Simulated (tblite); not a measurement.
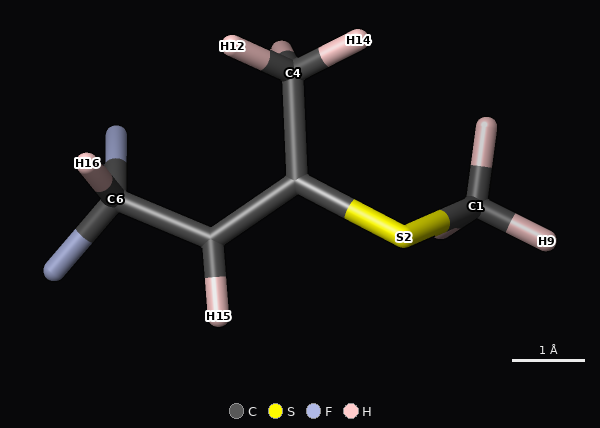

The structure as given in the input (stick view, seen at a tilt; atoms are numbered from 1 in the order of the input). Bond lengths as drawn: C–C 1.44 to 1.52 Å, C–F 1.36 Å, C–H 1.07 to 1.10 Å and C–S 1.72 to 1.81 Å.

C5H8F2S (charge −1): geometry relaxation (part 1 of 3)

The run: geometry relaxation of C5H8F2S, charge −1, multiplicity 2, SMILES CS[C-](C)[CH]C(F)F. Method and program: GFN2-xTB geometry optimisation, gas phase (tblite 0.8.0).

It belongs to a series of runs on one base structure; here: electron added.

**Output**
```
step      E/eV     max force
  0    -751.38121    2.553
  1    -751.56795    1.215
  2    -751.63973    0.647
  3    -751.66548    0.399
  4    -751.68441    0.385
  5    -751.69554    0.311
  6    -751.70720    0.230
  7    -751.71507    0.217
  8    -751.72121    0.238
  9    -751.72774    0.265
 10    -751.73393    0.190
 11    -751.74016    0.177
 12    -751.74688    0.214
 13    -751.75444    0.247
 14    -751.76414    0.246
 15    -751.77635    0.288
 16    -751.79012    0.404
 17    -751.80855    0.465
 18    -751.83720    0.709
 19    -751.87834    0.778
 20    -751.93523    0.632
 21    -751.97305    0.726
 22    -752.00895    0.771
 23    -752.05207    0.366
 24    -752.07216    0.291
 25    -752.08987    0.239
 26    -752.09950    0.200
 27    -752.10572    0.198
 28    -752.11025    0.182
 29    -752.11464    0.182
 30    -752.11797    0.138
 31    -752.12119    0.141
 32    -752.12491    0.178
 33    -752.12857    0.186
 34    -752.13108    0.132
 35    -752.13291    0.109
 36    -752.13503    0.113
 37    -752.13801    0.158
 38    -752.14175    0.201
 39    -752.14548    0.167
 40    -752.14886    0.149
 41    -752.15246    0.164
 42    -752.15720    0.192
 43    -752.16293    0.265
 44    -752.16857    0.235
 45    -752.17368    0.186
 46    -752.17789    0.201
 47    -752.18112    0.135
 48    -752.18361    0.130
 49    -752.18529    0.100
 50    -752.18652    0.092
 51    -752.18765    0.078
 52    -752.18880    0.109
 53    -752.18984    0.087
 54    -752.19070    0.060
 55    -752.19127    0.048
 56    -752.19161    0.041
 57    -752.19203    0.047
 58    -752.19247    0.063
 59    -752.19298    0.067
 60    -752.19358    0.070
 61    -752.19436    0.077
 62    -752.19539    0.079
 63    -752.19660    0.079
 64    -752.19769    0.087
 65    -752.19851    0.071
 66    -752.19915    0.075
 67    -752.19977    0.072
 68    -752.20045    0.067
 69    -752.20109    0.059
 70    -752.20157    0.055
 71    -752.20199    0.059
 72    -752.20239    0.051
 73    -752.20278    0.052
 74    -752.20313    0.050
 75    -752.20339    0.036
 76    -752.20356    0.031
 77    -752.20369    0.031
 78    -752.20382    0.027
 79    -752.20395    0.028
 80    -752.20405    0.027
 81    -752.20411    0.021
 82    -752.20419    0.025
 83    -752.20430    0.033
 84    -752.20446    0.036
 85    -752.20464    0.029
 86    -752.20480    0.032
 87    -752.20494    0.032
 88    -752.20509    0.037
 89    -752.20530    0.041
 90    -752.20549    0.031
 91    -752.20563    0.023
 92    -752.20575    0.026
 93    -752.20592    0.042
 94    -752.20620    0.053
 95    -752.20656    0.052
 96    -752.20684    0.034
 97    -752.20702    0.030
 98    -752.20719    0.050
 99    -752.20746    0.070
100    -752.20784    0.072
101    -752.20815    0.047
102    -752.20830    0.025
103    -752.20838    0.033
104    -752.20849    0.032
105    -752.20873    0.041
106    -752.20901    0.041
107    -752.20924    0.029
108    -752.20936    0.024
109    -752.20945    0.026
110    -752.20956    0.023
111    -752.20966    0.016
112    -752.20972    0.015
113    -752.20975    0.011
114    -752.20977    0.010
115    -752.20979    0.008
```

**Trajectory as extended XYZ (Å, eV, eV/Å), 30 of the 116 frames kept, from step=0 to step=115**
```
16
Properties=species:S:1:pos:R:3:forces:R:3 step=0 energy=-751.38121
C     2.4487    0.6607   -0.9593    0.5570  -0.1380  -1.5920
S     1.7863    0.6606    0.7205   -0.6400   0.4470   1.4900
C     0.1463    0.2353    0.4259   -0.7470  -1.2700   0.1220
C    -0.7499    1.1690   -0.3634    0.1770  -0.0740   0.9530
C    -0.3663   -0.9955    0.9810    0.3010   1.0310  -0.6100
C    -1.7881   -1.4188    0.8663    2.2390   0.9020   0.8300
F    -2.2141   -1.3974   -0.4227   -0.8440  -0.1520  -0.7240
F    -1.9176   -2.6960    1.3008   -0.4300  -0.5750   0.1150
H     3.5211    0.8515   -0.9276    0.0330   0.0340   0.0140
H     1.9618    1.4478   -1.5487    0.1110  -0.1550   0.0770
H     2.2694   -0.3066   -1.4397    0.0000   0.0910   0.0270
H    -1.6908    1.3444    0.1805    0.0390   0.0180  -0.1600
H    -0.9901    0.7306   -1.3226   -0.1390  -0.1070  -0.3310
H    -0.2759    2.1355   -0.5285    0.1090  -0.0070   0.0390
H     0.2959   -1.6269    1.5426   -0.0160  -0.0580  -0.0720
H    -2.4443   -0.7852    1.4834   -0.7500   0.0140  -0.1770
16
Properties=species:S:1:pos:R:3:forces:R:3 step=4 energy=-751.68441
C     2.4796    0.6562   -1.0246    0.0160   0.0090   0.1130
S     1.7351    0.6990    0.8049    0.0210   0.2790  -0.0150
C     0.1394    0.2053    0.4187   -0.0690   0.0160   0.1080
C    -0.7472    1.1574   -0.3382   -0.0500  -0.0080   0.0150
C    -0.3444   -0.9793    0.9716   -0.0980  -0.0550   0.0100
C    -1.7250   -1.3977    0.9015   -0.3060  -0.0080  -0.2330
F    -2.2604   -1.4057   -0.4367   -0.0450  -0.0380   0.1300
F    -1.9266   -2.6901    1.3042    0.0970   0.0290   0.1320
H     3.5381    0.8546   -0.9325    0.0940  -0.0170  -0.1030
H     1.9657    1.4468   -1.5581    0.0840  -0.0360  -0.1020
H     2.2683   -0.3175   -1.4487    0.0500   0.0090  -0.0120
H    -1.6945    1.3461    0.1769   -0.0110  -0.0240   0.0550
H    -0.9939    0.7339   -1.3170   -0.0310  -0.0260   0.0120
H    -0.2639    2.1205   -0.5137    0.1070  -0.1070   0.1420
H     0.3044   -1.6295    1.5274    0.1760  -0.0780  -0.1170
H    -2.4823   -0.7910    1.4531   -0.0360   0.0570  -0.1340
16
Properties=species:S:1:pos:R:3:forces:R:3 step=8 energy=-751.72121
C     2.4957    0.6578   -1.0286    0.0220   0.0310   0.0010
S     1.7105    0.7613    0.8271   -0.0480  -0.0010  -0.1410
C     0.1316    0.2053    0.4385   -0.0310   0.0900   0.0730
C    -0.7544    1.1480   -0.3273   -0.0110   0.0100   0.0400
C    -0.3503   -0.9853    0.9696   -0.0010   0.0340  -0.0690
C    -1.7475   -1.3965    0.8798    0.1400  -0.0140   0.1920
F    -2.2844   -1.4217   -0.4239    0.0140  -0.1480  -0.1640
F    -1.9172   -2.6810    1.3286   -0.0920   0.0090   0.0190
H     3.5590    0.8512   -0.9543   -0.0050  -0.0260  -0.0150
H     1.9864    1.4387   -1.5819    0.0850  -0.0120  -0.0580
H     2.2790   -0.3182   -1.4497    0.0400   0.0190   0.1090
H    -1.7001    1.3432    0.1877   -0.0130   0.0040   0.0330
H    -1.0005    0.7312   -1.3096    0.0030  -0.0110   0.0460
H    -0.2402    2.0960   -0.4811   -0.0230   0.0070   0.0300
H     0.3280   -1.6418    1.4925   -0.1390  -0.0390  -0.1290
H    -2.5033   -0.7794    1.4212    0.0570   0.0450   0.0330
16
Properties=species:S:1:pos:R:3:forces:R:3 step=12 energy=-751.74688
C     2.5108    0.6675   -1.0256    0.0310  -0.0190  -0.0920
S     1.6925    0.8059    0.7980    0.0850  -0.0740   0.0530
C     0.1139    0.2307    0.4727    0.0120  -0.0500  -0.0550
C    -0.7672    1.1508   -0.3090   -0.0500   0.0910   0.0290
C    -0.3584   -0.9858    0.9552    0.0400  -0.0420   0.0800
C    -1.7436   -1.3993    0.8945   -0.0380   0.0250  -0.1010
F    -2.2919   -1.4758   -0.4460    0.0020  -0.0700   0.0530
F    -1.9325   -2.6705    1.3582   -0.0090   0.0580   0.0890
H     3.5774    0.8427   -0.9704    0.0490   0.0290   0.1220
H     2.0254    1.4316   -1.6194    0.0040   0.0320  -0.0620
H     2.2964   -0.3173   -1.4179   -0.0420  -0.0850   0.0440
H    -1.7109    1.3440    0.2055   -0.0900   0.0690  -0.0060
H    -1.0046    0.7254   -1.2902   -0.0080   0.0240   0.0590
H    -0.2333    2.0868   -0.4515   -0.1340   0.1490  -0.0740
H     0.3168   -1.6705    1.4312    0.1150  -0.1430  -0.0320
H    -2.4983   -0.7571    1.4032    0.0330   0.0060  -0.1060
16
Properties=species:S:1:pos:R:3:forces:R:3 step=16 energy=-751.79012
C     2.5534    0.6786   -1.0562   -0.1030  -0.0850   0.2380
S     1.6863    0.8488    0.7493    0.0770  -0.1100  -0.0890
C     0.0870    0.2652    0.5205    0.0750  -0.1240   0.0350
C    -0.8107    1.1905   -0.2541    0.0650  -0.1560   0.0600
C    -0.3523   -0.9981    0.9535    0.0180  -0.0350   0.0590
C    -1.7204   -1.3969    0.9223    0.1090   0.0570   0.1410
F    -2.3073   -1.6270   -0.4982   -0.0830  -0.0240  -0.1810
F    -1.9756   -2.6218    1.4549    0.1460   0.0220   0.1340
H     3.6251    0.8353   -0.9463   -0.2180  -0.0330   0.0660
H     2.1112    1.4234   -1.7192    0.0560  -0.2770   0.1490
H     2.3172   -0.3447   -1.3319    0.0730   0.2060  -0.1990
H    -1.7687    1.3773    0.2390    0.0590   0.0170   0.0190
H    -1.0187    0.7279   -1.2221   -0.1430   0.0890  -0.0650
H    -0.2897    2.1339   -0.4245   -0.1550  -0.0160   0.0480
H     0.3265   -1.7803    1.2801    0.1140   0.3270  -0.2080
H    -2.4710   -0.7032    1.3215   -0.0890   0.1420  -0.2060
16
Properties=species:S:1:pos:R:3:forces:R:3 step=20 energy=-751.93523
C     2.5489    0.6598   -1.0085   -0.1420  -0.1330   0.0580
S     1.7294    0.8151    0.6895   -0.1070   0.0280   0.1060
C     0.0893    0.2591    0.5392   -0.2070   0.4610  -0.3800
C    -0.8372    1.2008   -0.1989   -0.1960   0.1980  -0.2710
C    -0.3348   -1.0067    0.9745    0.1150   0.3900  -0.3690
C    -1.6748   -1.3712    0.9881   -0.0950   0.1530   0.5480
F    -2.3419   -1.7671   -0.6022   -0.1380  -0.1950  -0.4590
F    -1.9652   -2.5607    1.5826   -0.0330   0.2090  -0.0440
H     3.6046    0.8249   -0.8698    0.2390  -0.0390   0.1530
H     2.1802    1.3471   -1.7545   -0.3120   0.3270   0.0810
H     2.3450   -0.3424   -1.3308    0.0570  -0.4640  -0.1720
H    -1.8040    1.4128    0.2745    0.1760  -0.3410   0.2590
H    -1.0770    0.7629   -1.1778   -0.0230  -0.0440   0.1270
H    -0.4087    2.1901   -0.4045    0.3340  -0.2900   0.2150
H     0.3972   -1.7907    1.1074    0.0490   0.0640   0.1670
H    -2.4587   -0.6248    1.1797    0.2810  -0.3230  -0.0180
16
Properties=species:S:1:pos:R:3:forces:R:3 step=24 energy=-752.07216
C     2.5245    0.6331   -0.9923    0.0630  -0.0330  -0.1080
S     1.7353    0.7788    0.6994    0.0140   0.0730  -0.0870
C     0.0867    0.2762    0.4851    0.0020  -0.0870  -0.0350
C    -0.8409    1.2057   -0.2290    0.0060   0.0800   0.0100
C    -0.3248   -0.9691    0.9512   -0.0810   0.0260   0.0120
C    -1.6479   -1.3478    1.0499    0.0340  -0.1120  -0.2280
F    -2.3618   -1.7588   -0.6721   -0.0660  -0.0720  -0.2740
F    -1.9479   -2.5556    1.5766    0.1300  -0.0130   0.2270
H     3.5847    0.8181   -0.8408   -0.0280  -0.0760  -0.0210
H     2.1263    1.3598   -1.6975   -0.1120   0.0610   0.1850
H     2.3493   -0.3658   -1.3771    0.0410  -0.0600   0.0750
H    -1.7777    1.3746    0.2986   -0.0560  -0.0880   0.1570
H    -1.0932    0.7654   -1.1937   -0.1050  -0.0090  -0.0820
H    -0.3817    2.1743   -0.3990    0.1770   0.1200  -0.0130
H     0.4129   -1.7321    1.1460    0.1530   0.0140   0.1090
H    -2.4514   -0.6480    1.1833   -0.1720   0.1730   0.0730
16
Properties=species:S:1:pos:R:3:forces:R:3 step=28 energy=-752.11025
C     2.5201    0.6151   -0.9906    0.0260   0.0190   0.0160
S     1.7400    0.7720    0.6880   -0.0460  -0.0390   0.0670
C     0.0882    0.2705    0.4561   -0.0070  -0.0260  -0.0440
C    -0.8433    1.2145   -0.2345    0.0280  -0.0090   0.0160
C    -0.3246   -0.9599    0.9467    0.0560   0.0150  -0.0640
C    -1.6467   -1.3458    1.0420   -0.0240  -0.0140  -0.0390
F    -2.3841   -1.7768   -0.7445    0.0260  -0.0340  -0.0190
F    -1.9151   -2.5417    1.6216    0.0000   0.0600   0.0450
H     3.5758    0.8035   -0.8298    0.0600  -0.0060  -0.1000
H     2.0939    1.3629   -1.6511   -0.0100   0.0050  -0.0420
H     2.3586   -0.3816   -1.3873   -0.0350  -0.0110   0.0610
H    -1.7685    1.3526    0.3303    0.0820   0.0740  -0.0020
H    -1.1225    0.7788   -1.2001   -0.0300   0.1190   0.0690
H    -0.3624    2.1815   -0.3939   -0.0830  -0.0430  -0.0050
H     0.4441   -1.6951    1.1635   -0.1300   0.0380   0.1020
H    -2.4610   -0.6414    1.1721    0.0860  -0.1490  -0.0590
16
Properties=species:S:1:pos:R:3:forces:R:3 step=32 energy=-752.12491
C     2.5250    0.6149   -0.9886   -0.0230  -0.0150   0.0380
S     1.7394    0.7620    0.6934    0.0940   0.0230   0.0040
C     0.0919    0.2625    0.4349    0.0310   0.0270  -0.0220
C    -0.8408    1.2209   -0.2281   -0.0470   0.0470  -0.0300
C    -0.3240   -0.9591    0.9333   -0.0490  -0.0110  -0.0170
C    -1.6428   -1.3558    1.0232    0.0260  -0.0240   0.0520
F    -2.3841   -1.8008   -0.7809    0.0580  -0.0450   0.0510
F    -1.9019   -2.5253    1.6582    0.0040  -0.0670  -0.0310
H     3.5874    0.7962   -0.8529   -0.0370   0.0180  -0.0370
H     2.0852    1.3613   -1.6451    0.0380  -0.0650  -0.0130
H     2.3523   -0.3879   -1.3669   -0.0270   0.0380  -0.0040
H    -1.7528    1.3679    0.3491   -0.0250   0.0310   0.1100
H    -1.1458    0.8111   -1.1908   -0.0600  -0.0380  -0.0780
H    -0.3729    2.1879   -0.3954    0.0960   0.0650   0.0340
H     0.4319   -1.6853    1.1962    0.0460  -0.0380   0.0560
H    -2.4557   -0.6616    1.1488   -0.1270   0.0560  -0.1120
16
Properties=species:S:1:pos:R:3:forces:R:3 step=36 energy=-752.13503
C     2.5272    0.6116   -0.9803   -0.0010  -0.0090  -0.0680
S     1.7479    0.7665    0.6978   -0.0850  -0.0090  -0.0670
C     0.0958    0.2622    0.4193   -0.0250  -0.0170   0.0020
C    -0.8474    1.2328   -0.2239    0.0550   0.0010   0.0390
C    -0.3243   -0.9594    0.9222    0.0370   0.0400   0.0690
C    -1.6414   -1.3588    1.0234   -0.0330   0.0450  -0.0380
F    -2.3749   -1.8384   -0.7943    0.0690  -0.0620   0.0480
F    -1.8929   -2.5194    1.6814   -0.0180   0.0250  -0.0750
H     3.5920    0.7938   -0.8738   -0.0020  -0.0100   0.0550
H     2.0913    1.3446   -1.6516   -0.0500   0.0360   0.0000
H     2.3447   -0.3891   -1.3543   -0.0060  -0.0610   0.0060
H    -1.7432    1.3860    0.3847    0.0690   0.0010  -0.0110
H    -1.1767    0.8312   -1.1878   -0.0070   0.0490   0.1020
H    -0.3656    2.1981   -0.3826    0.0100  -0.0300  -0.0150
H     0.4314   -1.6816    1.2137   -0.0370   0.0690  -0.0140
H    -2.4716   -0.6710    1.0947    0.0220  -0.0690  -0.0320
16
Properties=species:S:1:pos:R:3:forces:R:3 step=40 energy=-752.14886
C     2.5259    0.6025   -0.9920   -0.0440  -0.0190  -0.0320
S     1.7421    0.7709    0.6788    0.0660   0.0430   0.1260
C     0.0965    0.2588    0.3992    0.0400   0.0370   0.0580
C    -0.8402    1.2543   -0.2064   -0.0430  -0.0110   0.0240
C    -0.3297   -0.9459    0.9341   -0.0180   0.0160  -0.0320
C    -1.6448   -1.3570    1.0070    0.0030  -0.0370  -0.0720
F    -2.3244   -1.9139   -0.7876    0.0680  -0.0880  -0.0510
F    -1.8889   -2.5114    1.6758   -0.0680   0.0060  -0.0040
H     3.5922    0.7880   -0.8869   -0.0780  -0.0510   0.0260
H     2.0825    1.3325   -1.6633   -0.0070  -0.0360  -0.0360
H     2.3291   -0.4078   -1.3340    0.0660   0.0110  -0.0930
H    -1.7063    1.4171    0.4364   -0.0320   0.0740   0.0660
H    -1.2226    0.8724   -1.1546    0.0130   0.0010  -0.0300
H    -0.3420    2.2089   -0.3740    0.0070  -0.0260  -0.0210
H     0.4229   -1.6618    1.2460   -0.0310   0.0660  -0.0090
H    -2.4999   -0.6987    1.0101    0.0570   0.0150   0.0800
16
Properties=species:S:1:pos:R:3:forces:R:3 step=44 energy=-752.16857
C     2.5109    0.5824   -1.0131    0.0090  -0.0460   0.1000
S     1.7498    0.7938    0.6658   -0.0880  -0.0390   0.0100
C     0.0983    0.2788    0.3990   -0.1160   0.0570   0.0550
C    -0.8465    1.2958   -0.1582    0.0100   0.0960   0.0010
C    -0.3447   -0.9176    0.9367   -0.0260  -0.0580  -0.0920
C    -1.6503   -1.3658    0.9581    0.0190  -0.0240  -0.0470
F    -2.2084   -2.1035   -0.8090    0.0830  -0.0200  -0.0080
F    -1.9132   -2.4847    1.6795    0.0260   0.0220  -0.0150
H     3.5741    0.7582   -0.8968    0.0640   0.0460  -0.0280
H     2.0781    1.2948   -1.7107   -0.0200  -0.0740   0.0270
H     2.3301   -0.4402   -1.3211   -0.0500  -0.0130  -0.1250
H    -1.6564    1.5008    0.5486    0.0020   0.0430  -0.0580
H    -1.2980    0.9440   -1.0890    0.0020  -0.0770   0.0730
H    -0.3144    2.2234   -0.3622   -0.0240   0.0730  -0.0050
H     0.3981   -1.6203    1.2735    0.1870  -0.1110   0.0900
H    -2.5150   -0.7310    0.8874   -0.0780   0.1260   0.0240
16
Properties=species:S:1:pos:R:3:forces:R:3 step=48 energy=-752.18361
C     2.5035    0.5635   -1.0145    0.0340  -0.0280  -0.0540
S     1.7422    0.7895    0.6633   -0.0210  -0.0170   0.0030
C     0.0840    0.2982    0.4233   -0.0110  -0.0130   0.0310
C    -0.8508    1.3259   -0.1343   -0.0340  -0.0190   0.0060
C    -0.3456   -0.9194    0.9295    0.0300  -0.0130  -0.0100
C    -1.6535   -1.3693    0.9269   -0.0080   0.0340   0.0340
F    -2.1317   -2.1887   -0.8090    0.0430   0.0410   0.0090
F    -1.9322   -2.4714    1.6671    0.0060   0.0070  -0.0030
H     3.5656    0.7521   -0.8900    0.0050  -0.0150  -0.0540
H     2.0751    1.2639   -1.7280   -0.0270   0.0110   0.0930
H     2.3272   -0.4548   -1.3453   -0.0020  -0.0190   0.0350
H    -1.6472    1.5535    0.5800   -0.0220   0.0470  -0.0290
H    -1.3207    0.9533   -1.0471   -0.0210  -0.0230   0.0270
H    -0.3170    2.2473   -0.3666    0.0020  -0.0210   0.0180
H     0.4106   -1.6150    1.2815   -0.0850   0.0800  -0.0580
H    -2.5171   -0.7196    0.8520    0.1100  -0.0510  -0.0480
16
Properties=species:S:1:pos:R:3:forces:R:3 step=52 energy=-752.18880
C     2.5015    0.5453   -1.0211   -0.0310   0.0020   0.0410
S     1.7399    0.7840    0.6590    0.0300   0.0050   0.0180
C     0.0762    0.3087    0.4262    0.0220   0.0380   0.0010
C    -0.8569    1.3463   -0.1150    0.0160   0.0190   0.0070
C    -0.3509   -0.9109    0.9235   -0.0120   0.0490   0.0350
C    -1.6514   -1.3721    0.9107    0.0510  -0.0510  -0.0320
F    -2.0645   -2.2528   -0.8150    0.0270   0.0460  -0.0030
F    -1.9369   -2.4599    1.6656   -0.0150  -0.0300   0.0370
H     3.5635    0.7403   -0.9103    0.0060  -0.0330  -0.0210
H     2.0605    1.2465   -1.7223   -0.0380   0.0200  -0.0050
H     2.3198   -0.4742   -1.3415    0.0080  -0.0280   0.0050
H    -1.6285    1.6030    0.6153   -0.0470   0.0070   0.0210
H    -1.3587    0.9758   -1.0100   -0.0130  -0.0170  -0.0140
H    -0.3097    2.2555   -0.3627   -0.0010  -0.0140  -0.0340
H     0.3997   -1.5907    1.2974    0.0820  -0.0640  -0.0150
H    -2.5111   -0.7357    0.7886   -0.0850   0.0540  -0.0410
16
Properties=species:S:1:pos:R:3:forces:R:3 step=56 energy=-752.19161
C     2.4972    0.5384   -1.0188   -0.0100   0.0070  -0.0030
S     1.7433    0.7795    0.6642   -0.0090   0.0190   0.0120
C     0.0752    0.3164    0.4358    0.0000  -0.0110   0.0270
C    -0.8605    1.3497   -0.1109   -0.0010  -0.0040  -0.0020
C    -0.3487   -0.9076    0.9292    0.0220  -0.0150   0.0090
C    -1.6485   -1.3746    0.9052    0.0030   0.0330   0.0150
F    -2.0428   -2.2441   -0.8103    0.0150   0.0130  -0.0360
F    -1.9411   -2.4601    1.6638    0.0010   0.0250  -0.0180
H     3.5608    0.7328   -0.9156   -0.0180  -0.0150  -0.0140
H     2.0490    1.2448   -1.7121   -0.0070  -0.0250  -0.0040
H     2.3200   -0.4814   -1.3454   -0.0220   0.0160   0.0310
H    -1.6380    1.6155    0.6128    0.0240  -0.0150   0.0120
H    -1.3619    0.9681   -1.0027    0.0040  -0.0060   0.0000
H    -0.3135    2.2551   -0.3706    0.0000   0.0040  -0.0230
H     0.4102   -1.5916    1.2870   -0.0110   0.0030  -0.0100
H    -2.5081   -0.7319    0.7770    0.0090  -0.0290   0.0060
```

The GFN2-xTB geometry optimisation behind this (16 atoms in its input) took 2.1 s of wall time on one thread of Intel Xeon at 2.5 GHz, with a peak memory of 0.18 GiB. The host was shared with other jobs, which can slow a run.
